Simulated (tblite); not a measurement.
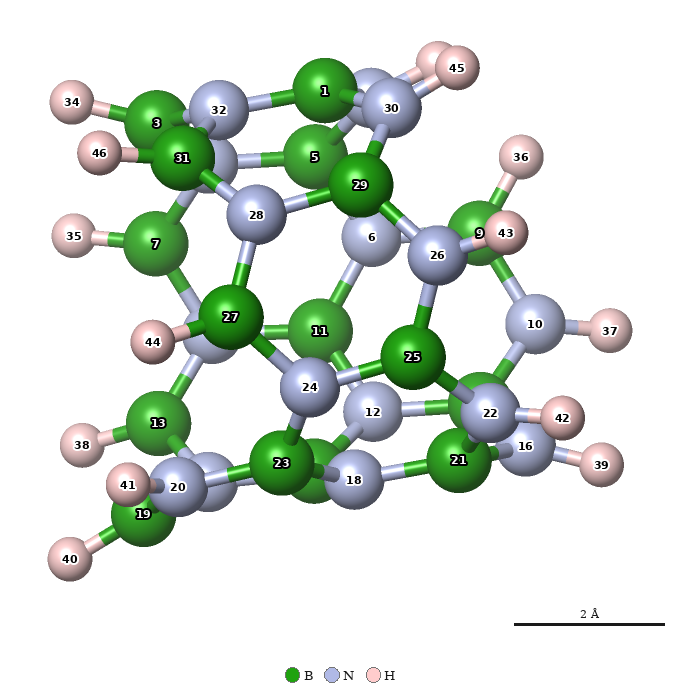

*The input geometry (ball-and-stick view, seen at a tilt; atoms are numbered from 1 in the order of the input).*

Bond lengths as drawn: B–H 1.16 to 1.17 Å, B–N 1.43 to 1.45 Å and H–N 1.03 to 1.05 Å.

## Geometry relaxation of B16N16H14 (part 1 of 2)

B16N16H14 ((6,1) BN nanotube piece), computed with GFN2-xTB geometry optimisation, gas phase (tblite 0.8.0).

**Input file**
```
{"job": {"kind": "relax", "xc": "GFN2-xTB", "basis": "xTB"}, "charge": 0, "multiplicity": 1}
B      2.684000     0.896900    -0.567700
N      1.905200     1.978500    -1.125200
B      2.188800     1.708300     1.754100
N      1.078300     2.445800     1.194700
B      0.894900     2.495300    -0.231400
N     -0.431900     2.496000    -0.789600
B     -0.052600     2.567600     2.081100
N     -1.286400     2.095500     1.533800
B     -0.609000     2.439300    -2.223100
N     -1.719100     1.709800    -2.773300
B     -1.443300     1.974700     0.094400
N     -2.214300     0.896700    -0.455700
B     -2.053000     1.245500     2.420800
N     -2.382400    -0.037200     1.860900
B     -2.275800     0.722800    -1.891200
N     -2.323800    -0.605300    -2.437300
B     -2.377200    -0.225800     0.428800
N     -1.951000    -1.484600    -0.125300
B     -2.137600    -1.146100     2.749600
N     -1.287000    -2.165100     2.197600
B     -1.841000    -1.633000    -1.558600
N     -0.791300    -2.444700    -2.112500
B     -1.126900    -2.266900     0.765800
N      0.133800    -2.657400     0.205500
B      0.329800    -2.650500    -1.227800
N      1.591500    -2.272400    -1.778400
B      1.258300    -2.443900     1.089800
N      2.305300    -1.636200     0.539500
B      2.417800    -1.480800    -0.899400
N      2.846000    -0.227300    -1.446200
B      2.792800    -0.605300     1.420700
N      2.738900     0.719000     0.869800
H      2.066300     2.349600    -2.077700
H      2.599300     1.903200     2.834000
H      0.031400     3.016900     3.158300
H      0.140100     2.993900    -2.933800
H     -2.084700     1.883100    -3.736500
H     -2.365800     1.576100     3.490300
H     -2.674900    -0.808400    -3.401100
H     -2.593700    -1.211100     3.825400
H     -0.791300    -2.829100     2.828200
H     -0.828900    -2.855400    -3.066000
H      1.904800    -2.541500    -2.742000
H      1.310300    -2.900800     2.165800
H      3.237500    -0.137800    -2.404700
H      3.185700    -0.827800     2.495600
```

The first line tells a small driver script what to run in tblite; the rest is the geometry in Å.

Hardware: 2 CPU threads, shared host.

Command:
```bash
OMP_NUM_THREADS=2 python <driver script> task.json out
```

**The program's output**
```
step      E/eV     max force
  0   -2035.60212    2.240
  1   -2036.24898    1.602
  2   -2036.80445    1.107
  3   -2037.04022    0.586
  4   -2037.13117    0.479
  5   -2037.19310    0.403
  6   -2037.24701    0.323
  7   -2037.27849    0.322
  8   -2037.30555    0.317
  9   -2037.33148    0.275
 10   -2037.35680    0.290
 11   -2037.37770    0.231
 12   -2037.39623    0.244
 13   -2037.41528    0.252
 14   -2037.43413    0.221
 15   -2037.45043    0.203
 16   -2037.46191    0.131
 17   -2037.46935    0.138
 18   -2037.47542    0.121
 19   -2037.48117    0.110
 20   -2037.48579    0.097
 21   -2037.48892    0.097
 22   -2037.49117    0.088
 23   -2037.49340    0.092
 24   -2037.49605    0.088
 25   -2037.49876    0.106
 26   -2037.50117    0.089
 27   -2037.50336    0.081
 28   -2037.50560    0.095
 29   -2037.50797    0.102
 30   -2037.51034    0.141
 31   -2037.51270    0.142
 32   -2037.51540    0.105
 33   -2037.51860    0.096
 34   -2037.52183    0.088
 35   -2037.52459    0.094
 36   -2037.52688    0.092
 37   -2037.52892    0.072
 38   -2037.53073    0.060
 39   -2037.53220    0.055
 40   -2037.53343    0.067
 41   -2037.53463    0.069
 42   -2037.53589    0.057
 43   -2037.53712    0.053
 44   -2037.53820    0.056
 45   -2037.53913    0.059
 46   -2037.53996    0.046
 47   -2037.54069    0.041
 48   -2037.54131    0.036
 49   -2037.54186    0.036
 50   -2037.54235    0.034
 51   -2037.54276    0.032
 52   -2037.54309    0.034
 53   -2037.54339    0.028
 54   -2037.54370    0.028
 55   -2037.54401    0.027
 56   -2037.54429    0.025
 57   -2037.54448    0.022
 58   -2037.54463    0.023
 59   -2037.54478    0.022
 60   -2037.54492    0.021
 61   -2037.54507    0.021
 62   -2037.54519    0.017
```

**Trajectory as extended XYZ (Å, eV, eV/Å), 11 of the 24 frames kept, from step=0 to step=62**
```
46
Properties=species:S:1:pos:R:3:forces:R:3 step=0 energy=-2035.60212
B     2.6840    0.8969   -0.5677   -1.3460   0.1320  -0.5370
N     1.9052    1.9785   -1.1252    1.6000   1.1440   0.3680
B     2.1888    1.7083    1.7541   -0.1130   0.5740  -0.6060
N     1.0783    2.4458    1.1947    0.5760   0.0800   0.4510
B     0.8949    2.4953   -0.2314   -0.1930  -0.9360  -0.4930
N    -0.4319    2.4960   -0.7896   -0.2440   0.6490  -0.5090
B    -0.0526    2.5676    2.0811   -0.1780   0.3790  -0.5460
N    -1.2864    2.0955    1.5338   -0.3670   0.3030   0.1640
B    -0.6090    2.4393   -2.2231   -1.0080  -0.0770  -0.1660
N    -1.7191    1.7098   -2.7733   -0.1070   1.7320  -0.2940
B    -1.4433    1.9747    0.0944    0.7870  -0.8770   0.2020
N    -2.2143    0.8967   -0.4557   -0.8050   0.3890  -0.4710
B    -2.0530    1.2455    2.4208   -0.3000   0.0210  -0.9370
N    -2.3824   -0.0372    1.8609   -0.3960   0.2670   0.2910
B    -2.2758    0.7228   -1.8912    0.5870  -0.7970  -0.0940
N    -2.3238   -0.6053   -2.4373   -2.0720  -0.2490  -0.4500
B    -2.3772   -0.2258    0.4288    1.0610  -0.0970   0.1050
N    -1.9510   -1.4846   -0.1253   -0.5850  -0.3260   0.0100
B    -2.1376   -1.1461    2.7496    0.3730  -0.7610  -0.5880
N    -1.2870   -2.1651    2.1976   -0.7090  -0.3600   0.7660
B    -1.8410   -1.6330   -1.5586    0.8240   0.1490  -0.3420
N    -0.7913   -2.4447   -2.1125   -0.8580  -1.8080  -0.1260
B    -1.1269   -2.2669    0.7658    0.5360   0.6750   0.1300
N     0.1338   -2.6574    0.2055    0.4560  -0.6260  -0.0590
B     0.3298   -2.6505   -1.2278   -0.1510   0.8630  -0.3670
N     1.5915   -2.2724   -1.7784    1.4070  -1.6820  -0.4560
B     1.2583   -2.4439    1.0898    0.2680  -0.2380  -0.7550
N     2.3053   -1.6362    0.5395    0.0830  -0.2320   0.0220
B     2.4178   -1.4808   -0.8994   -0.9210   0.7070  -0.4300
N     2.8460   -0.2273   -1.4462    2.0670  -0.3300  -0.2940
B     2.7928   -0.6053    1.4207    0.2620   0.1350  -0.6120
N     2.7389    0.7190    0.8698    0.3180  -0.2010   0.0830
H     2.0663    2.3496   -2.0777   -0.5240  -0.7270   0.9910
H     2.5993    1.9032    2.8340   -0.1730  -0.1840   0.0580
H     0.0314    3.0169    3.1583    0.0660  -0.2520   0.1170
H     0.1401    2.9939   -2.9338   -0.1230   0.1160  -0.1030
H    -2.0847    1.8831   -3.7365    0.8250  -0.5160   1.1850
H    -2.3658    1.5761    3.4903    0.1860  -0.0770   0.2720
H    -2.6749   -0.8084   -3.4011    0.9440   0.3700   1.1940
H    -2.5937   -1.2111    3.8254    0.2420   0.1140   0.1170
H    -0.7913   -2.8291    2.8282   -0.7270   0.7540  -0.8730
H    -0.8289   -2.8554   -3.0660    0.2090   0.9240   0.9970
H     1.9048   -2.5415   -2.7420   -0.7110   0.7610   1.2700
H     1.3103   -2.9008    2.1658    0.0280   0.1580   0.1020
H     3.2375   -0.1378   -2.4047   -0.9130  -0.0490   1.0160
H     3.1857   -0.8278    2.4956   -0.1820   0.0050   0.1980
46
Properties=species:S:1:pos:R:3:forces:R:3 step=2 energy=-2036.80445
B     2.6342    0.8915   -0.5853    0.0500  -0.4320   0.4020
N     1.9677    2.0277   -1.0950    0.4340   0.5830   0.6360
B     2.1939    1.7284    1.7349    0.4120   0.0300  -0.0670
N     1.0923    2.4530    1.2002   -0.3250   0.1470  -0.4330
B     0.8871    2.4563   -0.2470   -0.0930  -0.1580   0.2180
N    -0.4396    2.5199   -0.8053    0.1670  -0.0500   0.0010
B    -0.0588    2.5870    2.0624   -0.0070   0.3370  -0.0570
N    -1.2990    2.1100    1.5329    0.0190   0.1170  -0.2580
B    -0.6414    2.4477   -2.2331    0.3240   0.8150   0.1870
N    -1.7320    1.7635   -2.7612   -0.7270  -0.3650   0.7500
B    -1.4103    1.9380    0.0996    0.1270  -0.3080  -0.2770
N    -2.2458    0.9088   -0.4722    0.0790  -0.0840   0.0590
B    -2.0705    1.2507    2.3935   -0.3730   0.1960   0.1430
N    -2.3980   -0.0336    1.8656   -0.0050  -0.1630  -0.1560
B    -2.2494    0.6999   -1.9029    0.0940   0.3300   0.1360
N    -2.4006   -0.6156   -2.4246   -0.4620  -0.1890   0.8670
B    -2.3339   -0.2254    0.4338    0.2400   0.0330  -0.1580
N    -1.9702   -1.5005   -0.1279    0.2500  -0.0430  -0.0810
B    -2.1318   -1.1699    2.7348   -0.5680   0.3910   0.2080
N    -1.3194   -2.1765    2.2062   -0.3220  -0.0810  -0.8900
B    -1.8118   -1.6238   -1.5739   -0.2100   0.1120   0.3980
N    -0.8269   -2.5129   -2.0933   -0.2400  -0.5160   0.6720
B    -1.1016   -2.2394    0.7735    0.2550   0.1650  -0.2080
N     0.1453   -2.6819    0.1975   -0.0430  -0.0320  -0.1660
B     0.3302   -2.6154   -1.2449    0.0230  -0.0010   0.2780
N     1.6352   -2.3388   -1.7651    0.0290  -0.5040   0.8580
B     1.2740   -2.4579    1.0655    0.2470  -0.3690  -0.0460
N     2.3096   -1.6436    0.5316    0.0890   0.1630  -0.3490
B     2.3807   -1.4517   -0.9167   -0.1450   0.0400   0.2820
N     2.9238   -0.2400   -1.4303    0.5240  -0.0300   0.6560
B     2.8072   -0.6031    1.4008    0.2630  -0.1110  -0.0580
N     2.7493    0.7164    0.8642   -0.1060   0.1410  -0.2710
H     2.0448    2.3223   -2.0488   -0.2560  -0.1900  -0.2400
H     2.5900    1.8943    2.8335   -0.1760  -0.1450  -0.1280
H     0.0340    3.0043    3.1608    0.0180  -0.2300  -0.0980
H     0.1319    2.9980   -2.9368   -0.2190   0.0720  -0.0720
H    -2.0535    1.8638   -3.7030    0.2200  -0.1590  -0.3680
H    -2.3553    1.5707    3.4962    0.2240  -0.1480  -0.1720
H    -2.6414   -0.7970   -3.3742    0.2600  -0.0120  -0.5190
H    -2.5804   -1.2059    3.8268    0.3010   0.0650  -0.0800
H    -0.8168   -2.8067    2.8001   -0.0450  -0.2400   0.0920
H    -0.8199   -2.8224   -3.0433    0.1420   0.2470  -0.4020
H     1.8821   -2.5142   -2.7132   -0.0430   0.2250  -0.5490
H     1.3114   -2.8918    2.1662    0.0330   0.2080  -0.1860
H     3.2056   -0.1379   -2.3833   -0.2400   0.0830  -0.3970
H     3.1758   -0.8267    2.5002   -0.2210   0.0570  -0.1550
46
Properties=species:S:1:pos:R:3:forces:R:3 step=5 energy=-2037.19310
B     2.6239    0.8757   -0.5720    0.3460   0.2050  -0.0260
N     2.0275    2.0816   -1.0516    0.0290  -0.1680  -0.1160
B     2.2129    1.7452    1.7156   -0.1370   0.0520  -0.0030
N     1.0839    2.4592    1.1865    0.0480  -0.0460   0.1570
B     0.8877    2.4378   -0.2419    0.2470   0.2350  -0.0480
N    -0.4284    2.5219   -0.8115    0.1480  -0.1210   0.0030
B    -0.0658    2.6159    2.0455   -0.0890  -0.0450  -0.0850
N    -1.3042    2.1185    1.5163    0.0120  -0.0420  -0.0200
B    -0.6565    2.4984   -2.2239   -0.2960   0.0380   0.0180
N    -1.7736    1.7805   -2.7210    0.0720   0.0720  -0.0390
B    -1.3897    1.9099    0.0859    0.0010   0.2040   0.0470
N    -2.2438    0.9050   -0.4690    0.2180  -0.0760   0.0340
B    -2.0993    1.2663    2.3795    0.0620   0.0490  -0.1990
N    -2.4035   -0.0320    1.8558    0.0030   0.1530  -0.0230
B    -2.2471    0.7000   -1.8913   -0.3230  -0.0810   0.0950
N    -2.4675   -0.6321   -2.3828    0.0950  -0.0070  -0.1200
B    -2.3056   -0.2264    0.4277   -0.1500  -0.0120   0.1010
N    -1.9551   -1.4994   -0.1286    0.1960   0.1470   0.0360
B    -2.1604   -1.1631    2.7253   -0.0060  -0.0770  -0.2300
N    -1.3576   -2.1878    2.1683   -0.1240   0.0000   0.0980
B    -1.8182   -1.6245   -1.5556   -0.1920  -0.2470  -0.0440
N    -0.8591   -2.5753   -2.0549    0.0330   0.1350  -0.0860
B    -1.0782   -2.2230    0.7598   -0.0780  -0.1700   0.0460
N     0.1552   -2.6915    0.1943    0.1090   0.0060   0.1220
B     0.3286   -2.6139   -1.2341   -0.0190  -0.3750   0.0060
N     1.6611   -2.3991   -1.7278   -0.0860   0.1670  -0.2140
B     1.2992   -2.4874    1.0466    0.0930   0.0020  -0.0030
N     2.3142   -1.6376    0.5194    0.0300  -0.0400   0.1150
B     2.3655   -1.4426   -0.9101    0.2800  -0.2020  -0.0370
N     2.9896   -0.2490   -1.3982   -0.2200  -0.0030  -0.1580
B     2.8299   -0.6071    1.3854   -0.0270   0.0170   0.0080
N     2.7462    0.7175    0.8583   -0.0060  -0.0410   0.1440
H     2.0146    2.2909   -2.0403   -0.0990  -0.1520   0.1060
H     2.5734    1.8797    2.8236   -0.0620  -0.0440  -0.0470
H     0.0366    2.9821    3.1549   -0.0050  -0.0740  -0.0420
H     0.1128    3.0107   -2.9494   -0.1920   0.1590  -0.1140
H    -2.0178    1.8382   -3.7011    0.1590  -0.1780   0.1040
H    -2.3351    1.5587    3.4891    0.0650  -0.0160  -0.0200
H    -2.5985   -0.7891   -3.3766    0.2290   0.0350   0.2050
H    -2.5529   -1.1983    3.8282    0.1460   0.0560   0.0250
H    -0.8421   -2.8062    2.7827   -0.2730   0.0170  -0.1810
H    -0.8048   -2.7817   -3.0456    0.0550   0.2250   0.1580
H     1.8615   -2.4790   -2.7177   -0.1280   0.1760   0.1410
H     1.3164   -2.8733    2.1533    0.0870   0.0300   0.0050
H     3.1672   -0.1323   -2.3871   -0.1850   0.0400   0.0900
H     3.1549   -0.8224    2.4901   -0.0680  -0.0060  -0.0100
46
Properties=species:S:1:pos:R:3:forces:R:3 step=7 energy=-2037.27849
B     2.6515    0.8827   -0.5651    0.0810   0.0420  -0.0990
N     2.0430    2.0837   -1.0460    0.0140  -0.1180  -0.0820
B     2.2108    1.7509    1.7117   -0.1180  -0.0790   0.0940
N     1.0811    2.4586    1.1888    0.1130   0.1090   0.0330
B     0.9055    2.4524   -0.2400    0.0740   0.0330  -0.1090
N    -0.4126    2.5115   -0.8114    0.0250   0.1290  -0.0890
B    -0.0727    2.6212    2.0372    0.0330  -0.0990   0.0170
N    -1.3036    2.1178    1.5077   -0.0390   0.1340   0.0350
B    -0.6754    2.5201   -2.2174   -0.1010  -0.1700  -0.0900
N    -1.7848    1.7816   -2.7098    0.0590   0.0210   0.0060
B    -1.3864    1.9177    0.0816    0.1180   0.0190   0.0180
N    -2.2240    0.8972   -0.4626   -0.1210   0.1390  -0.1090
B    -2.1039    1.2754    2.3672    0.1010  -0.0160  -0.0470
N    -2.4037   -0.0230    1.8497   -0.1260   0.0030   0.1060
B    -2.2710    0.6988   -1.8793    0.0460  -0.0510  -0.1220
N    -2.4743   -0.6373   -2.3737    0.0850   0.0080  -0.0580
B    -2.3109   -0.2274    0.4303    0.0540   0.0310   0.0280
N    -1.9334   -1.4876   -0.1263   -0.1300  -0.1260  -0.0170
B    -2.1739   -1.1606    2.7103    0.0870  -0.0730   0.0090
N    -1.3766   -2.1903    2.1565   -0.1150  -0.0220   0.1170
B    -1.8378   -1.6418   -1.5486    0.1150  -0.0010  -0.1210
N    -0.8636   -2.5796   -2.0469    0.0630   0.0760  -0.0340
B    -1.0777   -2.2323    0.7559   -0.0050  -0.0440   0.1120
N     0.1636   -2.6921    0.2021    0.0110  -0.2240  -0.0080
B     0.3276   -2.6436   -1.2267    0.0170  -0.0140  -0.0850
N     1.6570   -2.4003   -1.7260   -0.0530   0.1390  -0.1060
B     1.3129   -2.4965    1.0436   -0.0140   0.1070   0.0520
N     2.3187   -1.6373    0.5222    0.1920  -0.1520  -0.0590
B     2.3838   -1.4573   -0.9074    0.0320  -0.0160  -0.0970
N     2.9874   -0.2506   -1.3970   -0.1670  -0.0020  -0.0680
B     2.8344   -0.6079    1.3836   -0.1110   0.0410   0.0290
N     2.7435    0.7166    0.8652    0.1590   0.0560  -0.0420
H     1.9994    2.2724   -2.0362   -0.0320  -0.1250   0.0160
H     2.5640    1.8723    2.8174   -0.0170  -0.0010   0.1080
H     0.0367    2.9701    3.1492   -0.0310  -0.0270   0.0140
H     0.0918    3.0262   -2.9613   -0.2960   0.1270   0.0070
H    -1.9978    1.8186   -3.6983    0.0780  -0.1480   0.1260
H    -2.3240    1.5536    3.4830    0.0370   0.0300  -0.0140
H    -2.5713   -0.7859   -3.3703    0.1460   0.0130   0.1120
H    -2.5336   -1.1919    3.8291    0.1080   0.0640  -0.0860
H    -0.8666   -2.8100    2.7693   -0.2210  -0.0420  -0.0570
H    -0.7963   -2.7556   -3.0411    0.0370   0.1540   0.0980
H     1.8485   -2.4573   -2.7175   -0.1210   0.1300   0.0700
H     1.3246   -2.8655    2.1493    0.0890  -0.0440   0.1680
H     3.1444   -0.1270   -2.3875   -0.1530   0.0300   0.0550
H     3.1435   -0.8214    2.4855   -0.0050  -0.0410   0.1700
46
Properties=species:S:1:pos:R:3:forces:R:3 step=12 energy=-2037.39623
B     2.6912    0.8869   -0.5625   -0.1680   0.0010   0.0490
N     2.0625    2.0745   -1.0545   -0.0880  -0.0140  -0.0430
B     2.1977    1.7350    1.7260    0.1200   0.0680  -0.0500
N     1.1010    2.4834    1.1827    0.0210  -0.1430   0.0410
B     0.9339    2.4729   -0.2533   -0.0620  -0.0190   0.0250
N    -0.3904    2.5286   -0.8244   -0.0760  -0.0850   0.0450
B    -0.0628    2.6135    2.0315    0.0280   0.0640  -0.0320
N    -1.3034    2.1427    1.4940    0.1340  -0.1610   0.0200
B    -0.7010    2.5235   -2.2196   -0.0200   0.0900  -0.0250
N    -1.7988    1.7688   -2.6953    0.1350  -0.0360  -0.1390
B    -1.3619    1.9252    0.0678   -0.1190   0.0400   0.0590
N    -2.2257    0.9117   -0.4627    0.0870  -0.0970   0.0300
B    -2.0911    1.2837    2.3534    0.0220   0.0330  -0.0250
N    -2.4217   -0.0131    1.8458    0.2010   0.0270  -0.0170
B    -2.2745    0.6895   -1.8734    0.0450  -0.0370   0.0460
N    -2.4598   -0.6458   -2.3653    0.1070   0.0110  -0.0830
B    -2.3023   -0.2215    0.4271   -0.0880  -0.0380   0.0330
N    -1.9375   -1.4974   -0.1205    0.0970   0.0810   0.0110
B    -2.1783   -1.1524    2.6988    0.0670  -0.0220  -0.0170
N    -1.4238   -2.2099    2.1441    0.0510  -0.0360   0.0890
B    -1.8277   -1.6459   -1.5408    0.0410   0.0140   0.0010
N    -0.8534   -2.5756   -2.0376    0.0270   0.0360  -0.0430
B    -1.0789   -2.2536    0.7560   -0.0650  -0.0540   0.0340
N     0.1733   -2.7414    0.2195    0.0000   0.2010   0.0470
B     0.3316   -2.6679   -1.2153    0.0040   0.0870   0.0480
N     1.6400   -2.3788   -1.7333    0.0490  -0.0180  -0.0130
B     1.3279   -2.4957    1.0583    0.0170  -0.1110  -0.0040
N     2.3651   -1.6682    0.5208   -0.2110   0.0920   0.0830
B     2.4007   -1.4730   -0.9111   -0.0620   0.0590   0.0670
N     2.9596   -0.2507   -1.4046    0.0670   0.0210  -0.0210
B     2.8250   -0.6093    1.3934    0.1200  -0.0740  -0.0190
N     2.7787    0.7227    0.8706   -0.1010  -0.1050   0.0670
H     1.9717    2.2094   -2.0493    0.0370  -0.0580  -0.0570
H     2.5387    1.8562    2.8413   -0.0950  -0.0720  -0.0150
H     0.0297    2.9437    3.1506    0.0330  -0.0300   0.0110
H    -0.0201    3.0930   -2.9852   -0.0060   0.1480  -0.0940
H    -1.9568    1.7507   -3.6895   -0.0630  -0.0270  -0.0880
H    -2.2952    1.5590    3.4715    0.0230   0.0450   0.0230
H    -2.4936   -0.7830   -3.3642    0.0390  -0.0220  -0.0470
H    -2.4820   -1.1636    3.8261   -0.0120   0.0490   0.0880
H    -0.9552   -2.8517    2.7617   -0.1000  -0.0990   0.0640
H    -0.7671   -2.6794   -3.0377    0.0740   0.0190  -0.0200
H     1.7953   -2.3858   -2.7304   -0.0880   0.0870  -0.0160
H     1.3595   -2.8564    2.1765   -0.0110   0.0630  -0.0390
H     3.0647   -0.1096   -2.3977   -0.1080  -0.0030  -0.0340
H     3.1131   -0.8256    2.5106   -0.1030   0.0260  -0.0380
```

Run time: the GFN2-xTB geometry optimisation behind this (46 atoms in its input) took 3.1 s on 2 threads of Intel Xeon 6975P-C, with a peak memory of 0.16 GiB. The machine was shared with other jobs, which can slow a run.
